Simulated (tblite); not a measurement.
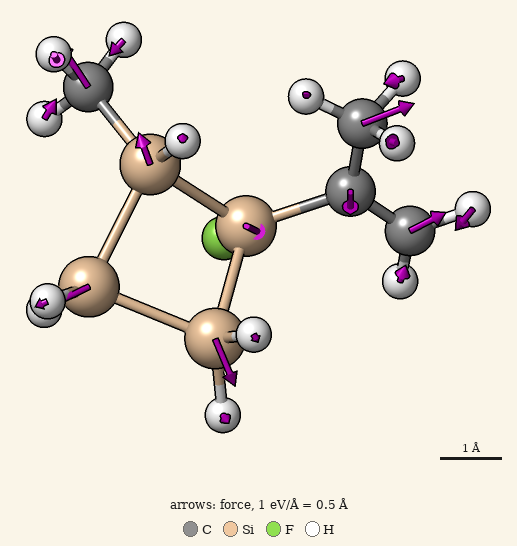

Starting geometry of C4H13FSi4 with the computed forces as purple arrows. A ball-and-stick model, seen face on.

Computed with GFN2-xTB geometry optimisation, gas phase (tblite). 

Is this structure relaxed? If not, where do the atoms go?

Answer. It isn't relaxed: the largest force vector, on a C atom, is 1.97 eV/Å. The final displacements have little in common with the starting forces (cosine between the two patterns 0.07). Over 197 geometry steps the energy falls by 33.1 kcal/mol. An H atom moves most after the best rigid fit: 1.92 Å. By element the largest moves are H 1.92 Å, C 1.08 Å, Si 0.90 Å, F 0.48 Å. Some distances before and after: Si–Si 3.051 → 3.371 Å, Si–Si 2.229 → 2.373 Å, Si–Si 2.250 → 2.371 Å, Si–Si 2.262 → 2.361 Å. Bond angles that change, for instance: H–Si–H 116.8° → 102.7°, H–Si–H 116.0° → 102.5°, C–Si–H 116.0° → 105.0°. Groups turn about C–C by about 55°, C–Si by about 50°, Si–Si by about 40°.

The GFN2-xTB geometry optimisation behind this (22 atoms in its input) needed 2.4 s (wall time) on one thread of Arm Neoverse V2, with a peak memory of 0.18 GiB. The host was shared, so the time is rough.
